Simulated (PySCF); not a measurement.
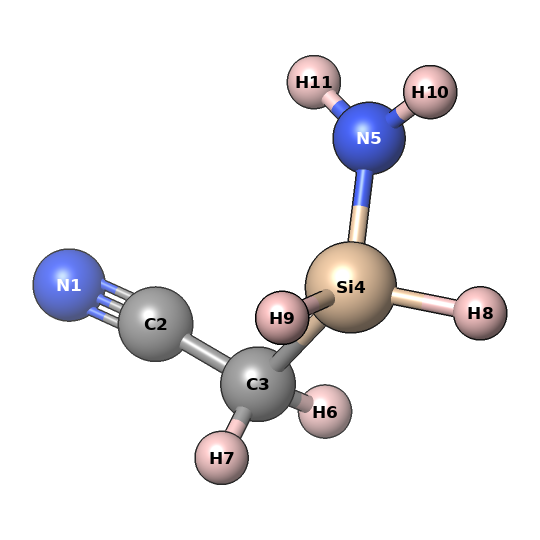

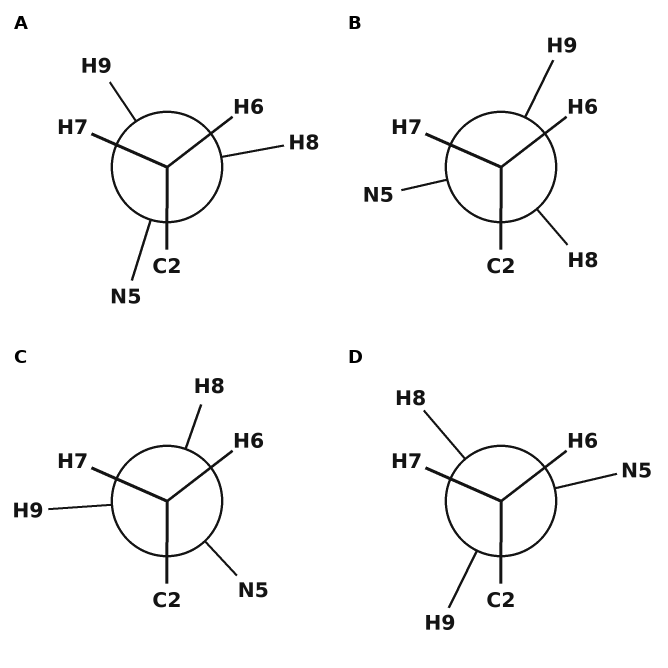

Depth is shown by fading: the farther an atom, the more it takes the colour of the background. Bonds that would overlap in a projection are set slightly apart. Geometry: a frame of a GFN2-xTB molecular-dynamics simulation, not a minimum.

Which Newman projection shows the view along C3–Si4, with C3 in front?

C. The torsion angle C2–C3–Si4–N5 is −43°, synclinal (gauche).

The PBE0/pcSseg-1 NMR shielding run behind this (11 atoms in its input) took 21 s on one thread (processor not recorded).
